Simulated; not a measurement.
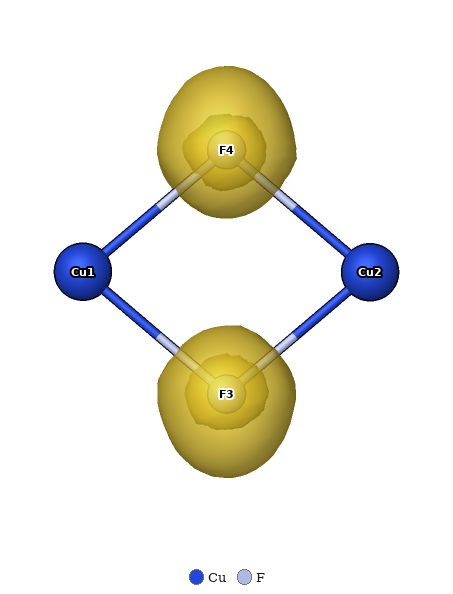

*Cu2F2 (charge +1, doublet). Isosurface of the electron localisation function at 0.75 (yellow), seen across its widest extent. Core shells and regions of very low density are left out.*

Geometry: B3LYP-D4/def2-SVP.

Computed with UKS PBE0-D4/def2-TZVP.

Input file:

```
crystal:
  periodic: [false, false, false]
  atoms:
    - {symbol: Cu, position_ang: [-0.715903, 1.186354, -0.456237]}
    - {symbol: Cu, position_ang: [0.715959, -1.185437, 0.456229]}
    - {symbol: F, position_ang: [-0.232573, 0.315251, 1.185758]}
    - {symbol: F, position_ang: [0.232517, -0.316167, -1.185739]}
basis:
  gaussian: {orbitals: def2-TZVP, initial_orbitals: start.molden}
total_charge: 1
magnetization: {spin_polarized: true, initial_magnetization: 1}
hamiltonian: {xc: pbe0, dispersion: d4}
scf: {omitted_lower_state_checks: [starts]}
output: {orbitals: {seedname: orbitals}}
```

Run with:

```sh
dft run in.yaml --threads 4 --pin off --events-out ev --progress --plain --max-ram 3916MiB
```

### Describe the localisation domains.

The surface consists of two regions wrapped around F (the valence shell of each).

Values along some short contacts:
Cu–F (1.92 Å): the ELF peaks at about 0.85 in the valence shell of F, 0.5 Å from its nucleus, and is about 0.10 at the midpoint.

Timing: the PBE0-D4/def2-TZVP single point behind this (4 atoms in its input) took 6 s (wall time) on 4 threads of Arm Neoverse V2. The host was shared, and the program was a development build.
